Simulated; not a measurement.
**Sr$_{8}$Ti$_{9}$O$_{24}$: geometry relaxation (part 1 of 2)**

The run: geometry relaxation of Sr$_{8}$Ti$_{9}$O$_{24}$ (defect cell, 41 atoms in the cell). Method and program: DFT, PBEsol, PAW, plane waves.

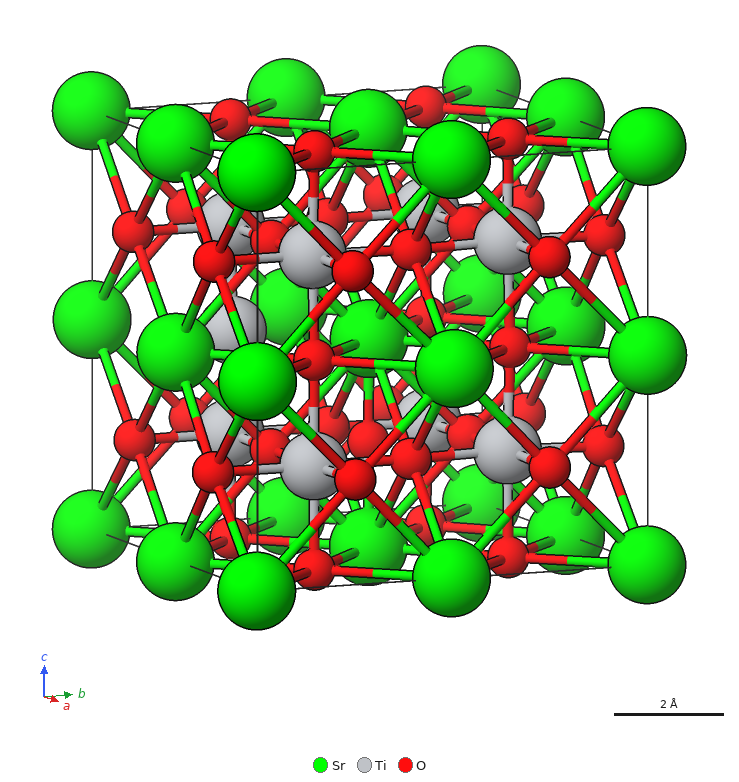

**Figure 1.** The structure as given in the input (ball-and-stick view of the cell of the calculation, seen slightly off an axis).

Input:
```yaml
crystal:
  lattice:
    - [7.782821, 0.000000, 0.000000]
    - [0.000000, 7.782821, 0.000000]
    - [0.000000, 0.000000, 7.782821]
  atoms:
    - { symbol: Sr, position: [0.995361, 0.000001, 0.999760] }
    - { symbol: Sr, position: [0.001815, 0.999344, 0.501405] }
    - { symbol: Sr, position: [0.996653, 0.498802, 0.000031] }
    - { symbol: Sr, position: [0.997547, 0.505508, 0.500196] }
    - { symbol: Sr, position: [0.502397, 0.000730, 0.996875] }
    - { symbol: Sr, position: [0.500283, 0.002522, 0.497072] }
    - { symbol: Sr, position: [0.499498, 0.496431, 0.001296] }
    - { symbol: Sr, position: [0.496713, 0.499595, 0.497891] }
    - { symbol: Ti, position: [0.249149, 0.248004, 0.251217] }
    - { symbol: Ti, position: [0.249481, 0.249716, 0.747930] }
    - { symbol: Ti, position: [0.250429, 0.752974, 0.245064] }
    - { symbol: Ti, position: [0.248771, 0.749272, 0.748701] }
    - { symbol: Ti, position: [0.751777, 0.249325, 0.247094] }
    - { symbol: Ti, position: [0.745255, 0.248748, 0.751039] }
    - { symbol: Ti, position: [0.747140, 0.747752, 0.253115] }
    - { symbol: Ti, position: [0.751324, 0.746394, 0.754831] }
    - { symbol: Ti, position: [0.250257, 0.253553, 0.497028] }
    - { symbol: O, position: [0.251437, 0.248704, 0.001040] }
    - { symbol: O, position: [0.249584, 0.749802, 0.999677] }
    - { symbol: O, position: [0.250698, 0.749636, 0.498106] }
    - { symbol: O, position: [0.752358, 0.251027, 0.999348] }
    - { symbol: O, position: [0.748009, 0.252407, 0.499941] }
    - { symbol: O, position: [0.747605, 0.749775, 0.997197] }
    - { symbol: O, position: [0.747770, 0.754911, 0.499287] }
    - { symbol: O, position: [0.998702, 0.251399, 0.251222] }
    - { symbol: O, position: [0.997527, 0.245009, 0.749066] }
    - { symbol: O, position: [0.999931, 0.749302, 0.248781] }
    - { symbol: O, position: [0.001660, 0.747718, 0.752021] }
    - { symbol: O, position: [0.497500, 0.246913, 0.249358] }
    - { symbol: O, position: [0.503207, 0.245660, 0.748697] }
    - { symbol: O, position: [0.498858, 0.751340, 0.252084] }
    - { symbol: O, position: [0.503621, 0.750129, 0.751898] }
    - { symbol: O, position: [0.250300, 0.002967, 0.250209] }
    - { symbol: O, position: [0.249172, 0.999607, 0.747887] }
    - { symbol: O, position: [0.243271, 0.503365, 0.249102] }
    - { symbol: O, position: [0.249674, 0.497157, 0.747563] }
    - { symbol: O, position: [0.746516, 0.993656, 0.247353] }
    - { symbol: O, position: [0.750938, 0.994441, 0.751548] }
    - { symbol: O, position: [0.750608, 0.498633, 0.248522] }
    - { symbol: O, position: [0.746281, 0.500504, 0.747647] }
    - { symbol: O, position: [0.498579, 0.496830, 0.253226] }
  symmetry: { detect: false }
kpoints:
  mp_grid: { grid: [1, 1, 1], shift: [0.25, 0.25, 0.25] }
hamiltonian:
  xc: pbesol
scf:
  occupations: { method: fermi_dirac, width: 0.01 }
relax:
  f_tol: 0.03
  max_steps: 80
  escape_saddle: false
  adjacent_minimum: "off"
output:
  forces: true
  eigenvalues: true
  populations: true
```

Machine: 8 threads of Intel Xeon @ 2.50GHz, 14 GiB of memory available, shared host.

Launched with:
```bash
dft run in.yaml --threads 8 --pin off --max-ram 13300MiB --runs-dir r --events-out ev --progress --plain
```

Output:
```
Pseudopotentials: kind: paw
Functional definition: PBEsol
  exchange = pbesol_x
  correlation = pbesol_c
Crystal: 41 atoms, lattice volume = 471.423 Å³
Basis set: ecut = 420 eV, 9171 PW (Γ), exchange–correlation on 108×108×108 points (8 copies of the dense FFT grid, shifted against one another)
Bands: 207, of which v1, the nominal top of the filled ones, is band 166 counted from 1 (165 counted from 0)
Symmetry: 1 space group operations
k-points: 1
Non-local potential: Sr, projectors of the file, l = 0: 3, l = 1: 2, l = 2: 2
Non-local potential: Ti, projectors of the file, l = 0: 3, l = 1: 2, l = 2: 3, l = 3: 1
Non-local potential: O, projectors of the file, l = 0: 2, l = 1: 2, l = 2: 1
PAW form: soft (Blöchl's): semilocal exchange-correlation on the pseudo side does not see the compensation charge
PAW frozen core: Sr, regenerated for the run's functional, and the local potential with it (the file was generated under x = pbe(κ = 0.804, μ = 0.2195149727645171), c = pbe(β = 0.06672455060314922))
PAW frozen core: Ti, regenerated for the run's functional, and the local potential with it (the file was generated under x = pbe(κ = 0.804, μ = 0.2195149727645171), c = pbe(β = 0.06672455060314922))
PAW frozen core: O, regenerated for the run's functional, and the local potential with it (the file was generated under x = pbe(κ = 0.804, μ = 0.2195149727645171), c = pbe(β = 0.06672455060314922))
PAW one-centre angular grid: Sr, 110 points (default); XC on 64 Gauss nodes
PAW one-centre angular grid: Ti, 590 points (default); XC on 64 Gauss nodes
PAW one-centre angular grid: O, 110 points (default); XC on 64 Gauss nodes
Initial density: superposition of atomic densities (neutral atoms: chi_scale 0, normalization atom), corrected by the library's trained network
Initial wavefunctions: pseudopotential atomic-orbital guess
Functional: x = pbesol(κ = 0.804, μ = 0.12345679012345678), c = pbesol(β = 0.046)
SCF iter   1: F=—  HF=-63710.177454 eV  |F-HF|=—  |Δ(HF+E_count)|=         —  Δρ=4.57e-2  dr2=1.93e1  ethr=1.77e-3  ⟨swp⟩=7.0  Hψ=931  notcnv=0  defer=9
preconditioner: auto → Resta (q_TF=auto, 2.573 Å⁻¹)  ε∞=6.1  [insulator: Δε(μ)=0.176 eV  Ē_g=11.871 eV  σ=0.010 eV  W_gap=1.00  n_scr=146 (ndim 8)  ℏωp=26.7 eV  f_vac=0.000  D(μ)=0.06/eV (n_scr^D=0)  ε∞_Penn≈6.1]
SCF iter   2: F=—  HF=-63710.330712 eV  |F-HF|=—  |Δ(HF+E_count)|=   1.53e-1  Δρ=5.50e-2  dr2=2.62e1  ethr=1.77e-3  ⟨swp⟩=3.0  Hψ=255  notcnv=0  defer=29
SCF iter   3: F=—  HF=-63709.475764 eV  |F-HF|=—  |Δ(HF+E_count)|=   8.55e-1  Δρ=2.72e-2  dr2=3.88e0  ethr=1.77e-3  ⟨swp⟩=2.0  Hψ=188  notcnv=0  defer=29
SCF iter   4: F=—  HF=-63709.476787 eV  |F-HF|=—  |Δ(HF+E_count)|=   1.02e-3  Δρ=3.44e-2  dr2=1.03e1  ethr=1.17e-3  ⟨swp⟩=1.0  Hψ=239  notcnv=0  defer=31  recentre
SCF iter   5: F=—  HF=-63709.329222 eV  |F-HF|=—  |Δ(HF+E_count)|=   1.48e-1  Δρ=2.45e-2  dr2=5.15e0  ethr=1.17e-3  ⟨swp⟩=2.0  Hψ=182  notcnv=0  defer=31
SCF iter   6: F=—  HF=-63709.532139 eV  |F-HF|=—  |Δ(HF+E_count)|=   2.03e-1  Δρ=3.52e-2  dr2=9.32e0  ethr=1.17e-3  ⟨swp⟩=2.0  Hψ=187  notcnv=0  defer=31
SCF iter   7: F=—  HF=-63709.439738 eV  |F-HF|=—  |Δ(HF+E_count)|=   9.24e-2  Δρ=3.36e-2  dr2=9.44e0  ethr=1.17e-3  ⟨swp⟩=1.0  Hψ=239  notcnv=0  defer=31
SCF iter   8: F=—  HF=-63709.300072 eV  |F-HF|=—  |Δ(HF+E_count)|=   1.40e-1  Δρ=2.44e-2  dr2=4.94e0  ethr=1.17e-3  ⟨swp⟩=1.0  Hψ=176  notcnv=0  defer=31
SCF iter   9: F=—  HF=-63709.288141 eV  |F-HF|=—  |Δ(HF+E_count)|=   1.19e-2  Δρ=1.88e-2  dr2=2.65e0  ethr=1.17e-3  ⟨swp⟩=1.0  Hψ=176  notcnv=0  defer=31
SCF iter  10: F=—  HF=-63709.279476 eV  |F-HF|=—  |Δ(HF+E_count)|=   8.67e-3  Δρ=1.36e-2  dr2=1.46e0  ethr=7.97e-4  ⟨swp⟩=1.0  Hψ=176  notcnv=0  defer=31
SCF iter  11: F=—  HF=-63709.297305 eV  |F-HF|=—  |Δ(HF+E_count)|=   1.78e-2  Δρ=2.37e-2  dr2=4.53e0  ethr=4.39e-4  ⟨swp⟩=1.0  Hψ=176  notcnv=0  defer=31  recentre
SCF iter  12: F=—  HF=-63709.273866 eV  |F-HF|=—  |Δ(HF+E_count)|=   2.34e-2  Δρ=4.30e-3  dr2=1.50e-1  ethr=4.39e-4  ⟨swp⟩=1.0  Hψ=176  notcnv=0  defer=31
SCF iter  13: F=—  HF=-63709.273301 eV  |F-HF|=—  |Δ(HF+E_count)|=   5.65e-4  Δρ=7.07e-4  dr2=3.68e-3  ethr=4.52e-5  ⟨swp⟩=1.0  Hψ=176  notcnv=0  defer=31
SCF iter  14: F=—  HF=-63709.272723 eV  |F-HF|=—  |Δ(HF+E_count)|=   5.79e-4  Δρ=2.57e-3  dr2=5.29e-2  ethr=1.11e-6  ⟨swp⟩=1.0  Hψ=207  notcnv=0  defer=31
SCF iter  15: F=—  HF=-63709.272535 eV  |F-HF|=—  |Δ(HF+E_count)|=   1.87e-4  Δρ=6.38e-5  dr2=2.31e-5  ethr=1.11e-6  ⟨swp⟩=1.0  Hψ=176  notcnv=0  defer=31
SCF iter  16: F=-63709.272521 eV  HF=-63709.272534 eV  |F-HF|=1.39e-5  |Δ(HF+E_count)|=   6.85e-7  Δρ=4.15e-5  dr2=1.50e-5  ethr=6.78e-9  ⟨swp⟩=15.0  Hψ=1074  notcnv=0
SCF 1 converged in 16 iterations: F = -63709.272521 eV  dr2 = 1.50e-5
  greatest PAW one-centre occupation: 1.000 electrons in one spin orbital (limit 2), on the Ti atom at site 16 (counted from 0), in its partial waves of l = 1
relax step   1: F+E_penalty+E_count = -63709.27252059 eV  Δ(F+E_penalty+E_count) = +0.000e0 eV  max|allowed force component| = 6.807e0 eV/Å  Δτ_max = 0.0000 Å  (16 SCF iters, dr2 threshold 2.25e-5 eV, accepted)
Initial density: handed on by an earlier stage of this run
Initial wavefunctions: those handed on with the density
SCF iter   1: F=—  HF=-63715.779355 eV  |F-HF|=—  |Δ(HF+E_count)|=         —  Δρ=8.17e-2  dr2=8.54e1  ethr=3.10e-3  ⟨swp⟩=7.0  Hψ=558  notcnv=0  defer=16
preconditioner: auto → Resta (q_TF=auto, 2.573 Å⁻¹)  ε∞=5.9  [insulator: Δε(μ)=0.031 eV  Ē_g=12.110 eV  σ=0.010 eV  W_gap=0.65  n_scr=146 (ndim 8)  ℏωp=26.7 eV  f_vac=0.000  D(μ)=58.99/eV (n_scr^D=846)  ε∞_Penn≈5.9]
SCF iter   2: F=—  HF=-63714.167470 eV  |F-HF|=—  |Δ(HF+E_count)|=    1.61e0  Δρ=5.35e-2  dr2=2.37e1  ethr=3.10e-3  ⟨swp⟩=3.0  Hψ=325  notcnv=0  defer=33
relax step   2: F+E_penalty+E_count = -63712.72603347 eV  Δ(F+E_penalty+E_count) = -3.454e0 eV  max|allowed force component| = 2.468e0 eV/Å  Δτ_max = 0.1992 Å  (18 SCF iters, dr2 threshold 1.00e-4 eV, accepted)
preconditioner: auto → Resta (q_TF=auto, 2.573 Å⁻¹)  ε∞=5.9  [insulator: Δε(μ)=0.409 eV  Ē_g=12.045 eV  σ=0.010 eV  W_gap=1.00  n_scr=146 (ndim 8)  ℏωp=26.7 eV  f_vac=0.000  D(μ)=0.00/eV (n_scr^D=0)  ε∞_Penn≈5.9]
relax step   3: F+E_penalty+E_count = -63714.23835906 eV  Δ(F+E_penalty+E_count) = -1.512e0 eV  max|allowed force component| = 2.178e0 eV/Å  Δτ_max = 0.2000 Å  (17 SCF iters, dr2 threshold 1.00e-4 eV, accepted)
preconditioner: auto → Resta (q_TF=auto, 2.573 Å⁻¹)  ε∞=6.0  [insulator: Δε(μ)=0.202 eV  Ē_g=11.975 eV  σ=0.010 eV  W_gap=1.00  n_scr=146 (ndim 8)  ℏωp=26.7 eV  f_vac=0.000  D(μ)=0.02/eV (n_scr^D=0)  ε∞_Penn≈6.0]
relax step   4: F+E_penalty+E_count = -63715.42746809 eV  Δ(F+E_penalty+E_count) = -1.189e0 eV  max|allowed force component| = 1.946e0 eV/Å  Δτ_max = 0.1902 Å  (14 SCF iters, dr2 threshold 1.00e-4 eV, accepted)
preconditioner: auto → Resta (q_TF=auto, 2.573 Å⁻¹)  ε∞=6.0  [insulator: Δε(μ)=0.044 eV  Ē_g=11.920 eV  σ=0.010 eV  W_gap=0.80  n_scr=146 (ndim 8)  ℏωp=26.7 eV  f_vac=0.000  D(μ)=36.53/eV (n_scr^D=436)  ε∞_Penn≈6.0]
relax step   5: F+E_penalty+E_count = -63717.11961182 eV  Δ(F+E_penalty+E_count) = -1.692e0 eV  max|allowed force component| = 1.655e0 eV/Å  Δτ_max = 0.1959 Å  (10 SCF iters, dr2 threshold 1.00e-4 eV, accepted)
preconditioner: auto → Resta (q_TF=auto, 2.573 Å⁻¹)  ε∞=6.1  [insulator: Δε(μ)=0.069 eV  Ē_g=11.846 eV  σ=0.010 eV  W_gap=0.94  n_scr=146 (ndim 8)  ℏωp=26.7 eV  f_vac=0.001  D(μ)=12.13/eV (n_scr^D=80)  ε∞_Penn≈6.1]
relax step   6: F+E_penalty+E_count = -63718.13410433 eV  Δ(F+E_penalty+E_count) = -1.014e0 eV  max|allowed force component| = 1.432e0 eV/Å  Δτ_max = 0.1906 Å  (8 SCF iters, dr2 threshold 1.00e-4 eV, accepted)
preconditioner: auto → Resta (q_TF=auto, 2.573 Å⁻¹)  ε∞=6.0  [insulator: Δε(μ)=0.072 eV  Ē_g=11.899 eV  σ=0.010 eV  W_gap=0.95  n_scr=146 (ndim 8)  ℏωp=26.7 eV  f_vac=0.002  D(μ)=10.39/eV (n_scr^D=80)  ε∞_Penn≈6.0]
relax step   7: F+E_penalty+E_count = -63719.01073054 eV  Δ(F+E_penalty+E_count) = -8.766e-1 eV  max|allowed force component| = 1.273e0 eV/Å  Δτ_max = 0.1807 Å  (7 SCF iters, dr2 threshold 1.00e-4 eV, accepted)
preconditioner: auto → Resta (q_TF=auto, 2.573 Å⁻¹)  ε∞=6.0  [insulator: Δε(μ)=0.126 eV  Ē_g=11.931 eV  σ=0.010 eV  W_gap=1.00  n_scr=146 (ndim 8)  ℏωp=26.7 eV  f_vac=0.002  D(μ)=0.74/eV (n_scr^D=0)  ε∞_Penn≈6.0]
relax step   8: F+E_penalty+E_count = -63719.89835089 eV  Δ(F+E_penalty+E_count) = -8.876e-1 eV  max|allowed force component| = 7.409e-1 eV/Å  Δτ_max = 0.2000 Å  (6 SCF iters, dr2 threshold 1.00e-4 eV, accepted)
preconditioner: auto → Resta (q_TF=auto, 2.573 Å⁻¹)  ε∞=6.0  [insulator: Δε(μ)=0.084 eV  Ē_g=11.965 eV  σ=0.010 eV  W_gap=0.97  n_scr=146 (ndim 8)  ℏωp=26.7 eV  f_vac=0.002  D(μ)=5.90/eV (n_scr^D=26)  ε∞_Penn≈6.0]
relax step   9: F+E_penalty+E_count = -63720.61392293 eV  Δ(F+E_penalty+E_count) = -7.156e-1 eV  max|allowed force component| = 1.045e0 eV/Å  Δτ_max = 0.1952 Å  (8 SCF iters, dr2 threshold 1.00e-4 eV, accepted)
preconditioner: auto → Resta (q_TF=auto, 2.573 Å⁻¹)  ε∞=6.0  [insulator: Δε(μ)=0.068 eV  Ē_g=12.001 eV  σ=0.010 eV  W_gap=0.93  n_scr=146 (ndim 8)  ℏωp=26.7 eV  f_vac=0.002  D(μ)=12.88/eV (n_scr^D=80)  ε∞_Penn≈6.0]
relax step  10: F+E_penalty+E_count = -63721.28036444 eV  Δ(F+E_penalty+E_count) = -6.664e-1 eV  max|allowed force component| = 1.239e0 eV/Å  Δτ_max = 0.1950 Å  (8 SCF iters, dr2 threshold 1.00e-4 eV, accepted)
preconditioner: auto → Resta (q_TF=auto, 2.573 Å⁻¹)  ε∞=5.9  [insulator: Δε(μ)=0.099 eV  Ē_g=12.052 eV  σ=0.010 eV  W_gap=0.99  n_scr=146 (ndim 8)  ℏωp=26.7 eV  f_vac=0.003  D(μ)=2.77/eV (n_scr^D=6)  ε∞_Penn≈5.9]
relax step  11: F+E_penalty+E_count = -63722.06472095 eV  Δ(F+E_penalty+E_count) = -7.844e-1 eV  max|allowed force component| = 1.333e0 eV/Å  Δτ_max = 0.1951 Å  (10 SCF iters, dr2 threshold 1.00e-4 eV, accepted)
preconditioner: auto → Resta (q_TF=auto, 2.573 Å⁻¹)  ε∞=5.9  [insulator: Δε(μ)=0.062 eV  Ē_g=12.077 eV  σ=0.010 eV  W_gap=0.91  n_scr=146 (ndim 8)  ℏωp=26.7 eV  f_vac=0.004  D(μ)=16.53/eV (n_scr^D=122)  ε∞_Penn≈5.9]
relax step  12: F+E_penalty+E_count = -63722.73879037 eV  Δ(F+E_penalty+E_count) = -6.741e-1 eV  max|allowed force component| = 6.585e-1 eV/Å  Δτ_max = 0.2000 Å  (10 SCF iters, dr2 threshold 1.00e-4 eV, accepted)
preconditioner: auto → Resta (q_TF=auto, 2.573 Å⁻¹)  ε∞=5.9  [insulator: Δε(μ)=0.064 eV  Ē_g=12.105 eV  σ=0.010 eV  W_gap=0.92  n_scr=146 (ndim 8)  ℏωp=26.7 eV  f_vac=0.004  D(μ)=14.74/eV (n_scr^D=92)  ε∞_Penn≈5.9]
relax step  13: F+E_penalty+E_count = -63723.14321687 eV  Δ(F+E_penalty+E_count) = -4.044e-1 eV  max|allowed force component| = 8.260e-1 eV/Å  Δτ_max = 0.2000 Å  (11 SCF iters, dr2 threshold 1.00e-4 eV, accepted)
preconditioner: auto → Resta (q_TF=auto, 2.573 Å⁻¹)  ε∞=5.8  [insulator: Δε(μ)=0.068 eV  Ē_g=12.139 eV  σ=0.010 eV  W_gap=0.94  n_scr=146 (ndim 8)  ℏωp=26.7 eV  f_vac=0.004  D(μ)=12.54/eV (n_scr^D=80)  ε∞_Penn≈5.8]
relax step  14: F+E_penalty+E_count = -63723.49838329 eV  Δ(F+E_penalty+E_count) = -3.552e-1 eV  max|allowed force component| = 6.964e-1 eV/Å  Δτ_max = 0.1951 Å  (10 SCF iters, dr2 threshold 1.00e-4 eV, accepted)
preconditioner: auto → Resta (q_TF=auto, 2.573 Å⁻¹)  ε∞=5.8  [insulator: Δε(μ)=0.081 eV  Ē_g=12.146 eV  σ=0.010 eV  W_gap=0.97  n_scr=146 (ndim 8)  ℏωp=26.7 eV  f_vac=0.003  D(μ)=6.89/eV (n_scr^D=32)  ε∞_Penn≈5.8]
relax step  15: F+E_penalty+E_count = -63723.88793556 eV  Δ(F+E_penalty+E_count) = -3.896e-1 eV  max|allowed force component| = 1.044e0 eV/Å  Δτ_max = 0.1939 Å  (9 SCF iters, dr2 threshold 1.00e-4 eV, accepted)
preconditioner: auto → Kerker (q_TF=auto, 2.573 Å⁻¹)  [metal: Δε(μ)=0.022 eV  Ē_g=12.154 eV  σ=0.010 eV  W_gap=0.50  n_scr=146 (ndim 8)  ℏωp=26.7 eV  f_vac=0.001  D(μ)=75.49/eV (n_scr^D=1236)]
preconditioner: auto → Resta (q_TF=auto, 2.573 Å⁻¹)  ε∞=5.8  [insulator: Δε(μ)=0.028 eV  Ē_g=12.155 eV  σ=0.010 eV  W_gap=0.61  n_scr=146 (ndim 8)  ℏωp=26.7 eV  f_vac=0.001  D(μ)=62.61/eV (n_scr^D=924)  ε∞_Penn≈5.8]
relax step  16: F+E_penalty+E_count = -63724.51451862 eV  Δ(F+E_penalty+E_count) = -6.266e-1 eV  max|allowed force component| = 1.402e0 eV/Å  Δτ_max = 0.1950 Å  (9 SCF iters, dr2 threshold 1.00e-4 eV, accepted)
preconditioner: auto → Kerker (q_TF=auto, 2.573 Å⁻¹)  [metal: Δε(μ)=0.017 eV  Ē_g=12.176 eV  σ=0.010 eV  W_gap=0.40  n_scr=146 (ndim 8)  ℏωp=26.7 eV  f_vac=0.001  D(μ)=83.65/eV (n_scr^D=1418)]
preconditioner: auto → Resta (q_TF=auto, 2.573 Å⁻¹)  ε∞=5.8  [insulator: Δε(μ)=0.024 eV  Ē_g=12.174 eV  σ=0.010 eV  W_gap=0.53  n_scr=146 (ndim 8)  ℏωp=26.7 eV  f_vac=0.001  D(μ)=71.91/eV (n_scr^D=1188)  ε∞_Penn≈5.8]
relax step  17: F+E_penalty+E_count = -63725.23956675 eV  Δ(F+E_penalty+E_count) = -7.250e-1 eV  max|allowed force component| = 1.401e0 eV/Å  Δτ_max = 0.1950 Å  (9 SCF iters, dr2 threshold 1.00e-4 eV, accepted)
preconditioner: auto → Kerker (q_TF=auto, 2.573 Å⁻¹)  [metal: Δε(μ)=0.016 eV  Ē_g=12.198 eV  σ=0.010 eV  W_gap=0.38  n_scr=146 (ndim 8)  ℏωp=26.7 eV  f_vac=0.000  D(μ)=85.85/eV (n_scr^D=1502)]
relax step  18: F+E_penalty+E_count = -63725.98510226 eV  Δ(F+E_penalty+E_count) = -7.455e-1 eV  max|allowed force component| = 1.250e0 eV/Å  Δτ_max = 0.1951 Å  (9 SCF iters, dr2 threshold 1.00e-4 eV, accepted)
preconditioner: auto → Resta (q_TF=auto, 2.573 Å⁻¹)  ε∞=5.8  [insulator: Δε(μ)=0.054 eV  Ē_g=12.219 eV  σ=0.010 eV  W_gap=0.87  n_scr=146 (ndim 8)  ℏωp=26.7 eV  f_vac=0.000  D(μ)=25.16/eV (n_scr^D=250)  ε∞_Penn≈5.8]
preconditioner: auto → Kerker (q_TF=auto, 2.573 Å⁻¹)  [metal: Δε(μ)=0.012 eV  Ē_g=12.215 eV  σ=0.010 eV  W_gap=0.30  n_scr=146 (ndim 8)  ℏωp=26.7 eV  f_vac=0.000  D(μ)=91.68/eV (n_scr^D=1646)]
relax step  19: F+E_penalty+E_count = -63726.80140800 eV  Δ(F+E_penalty+E_count) = -8.163e-1 eV  max|allowed force component| = 9.000e-1 eV/Å  Δτ_max = 0.1944 Å  (8 SCF iters, dr2 threshold 1.00e-4 eV, accepted)
preconditioner: auto → Resta (q_TF=auto, 2.573 Å⁻¹)  ε∞=5.8  [insulator: Δε(μ)=0.078 eV  Ē_g=12.228 eV  σ=0.010 eV  W_gap=0.96  n_scr=146 (ndim 8)  ℏωp=26.7 eV  f_vac=0.000  D(μ)=7.64/eV (n_scr^D=32)  ε∞_Penn≈5.8]
preconditioner: auto → Kerker (q_TF=auto, 2.573 Å⁻¹)  [metal: Δε(μ)=0.018 eV  Ē_g=12.231 eV  σ=0.010 eV  W_gap=0.42  n_scr=146 (ndim 8)  ℏωp=26.7 eV  f_vac=0.000  D(μ)=82.68/eV (n_scr^D=1364)]
relax step  20: F+E_penalty+E_count = -63727.47377062 eV  Δ(F+E_penalty+E_count) = -6.724e-1 eV  max|allowed force component| = 4.524e-1 eV/Å  Δτ_max = 0.2000 Å  (9 SCF iters, dr2 threshold 1.00e-4 eV, accepted)
preconditioner: auto → Resta (q_TF=auto, 2.573 Å⁻¹)  ε∞=5.8  [insulator: Δε(μ)=0.082 eV  Ē_g=12.238 eV  σ=0.010 eV  W_gap=0.97  n_scr=146 (ndim 8)  ℏωp=26.7 eV  f_vac=0.000  D(μ)=6.34/eV (n_scr^D=26)  ε∞_Penn≈5.8]
relax step  21: F+E_penalty+E_count = -63727.66727982 eV  Δ(F+E_penalty+E_count) = -1.935e-1 eV  max|allowed force component| = 2.589e-1 eV/Å  Δτ_max = 0.2000 Å  (8 SCF iters, dr2 threshold 5.17e-5 eV, accepted)
preconditioner: auto → Resta (q_TF=auto, 2.573 Å⁻¹)  ε∞=5.8  [insulator: Δε(μ)=0.064 eV  Ē_g=12.234 eV  σ=0.010 eV  W_gap=0.92  n_scr=146 (ndim 8)  ℏωp=26.7 eV  f_vac=0.000  D(μ)=14.92/eV (n_scr^D=92)  ε∞_Penn≈5.8]
relax step  22: F+E_penalty+E_count = -63727.68233641 eV  Δ(F+E_penalty+E_count) = -1.506e-2 eV  max|allowed force component| = 1.029e-1 eV/Å  Δτ_max = 0.0600 Å  (8 SCF iters, dr2 threshold 1.69e-5 eV, accepted)
preconditioner: auto → Resta (q_TF=auto, 2.573 Å⁻¹)  ε∞=5.8  [insulator: Δε(μ)=0.058 eV  Ē_g=12.225 eV  σ=0.010 eV  W_gap=0.90  n_scr=146 (ndim 8)  ℏωp=26.7 eV  f_vac=0.000  D(μ)=19.71/eV (n_scr^D=170)  ε∞_Penn≈5.8]
```

Timing: the PBEsol relaxation behind this (41 atoms in its input) needed 87 s (wall time) on 8 threads of Intel Xeon Platinum 8259CL. The machine was shared with other jobs. The program was a development build.
